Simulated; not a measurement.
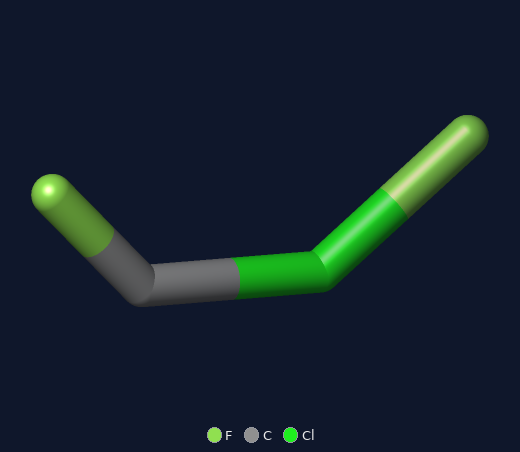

Every bond is drawn as one stick, whatever its order.

The species has charge +1 and is a spin singlet. The geometry was computed by an optimisation with PBE0-D4/def2-TZVP. No frequency run is at hand to confirm it as a minimum.

Count the atoms of each element.

Answer. CClF₂⁺, 4 atoms: 1 carbon, 1 chlorine and 2 fluorine.

Give the symmetry (Schoenflies symbol).

Answer. Cs.

How many bonds of each kind are drawn?

Answer. 1 C–F, 1 Cl–F, 1 C–Cl. Sticks follow a distance rule.

How many atoms are distinct by symmetry?

Answer. 4: 1 F, 1 C, 1 F, 1 Cl.

Timing: the PBE0-D4/def2-TZVP run behind this (4 atoms in its input) took 15 s (wall time) on 2 threads of Arm Neoverse V1. The host was shared, and the program was a development build.
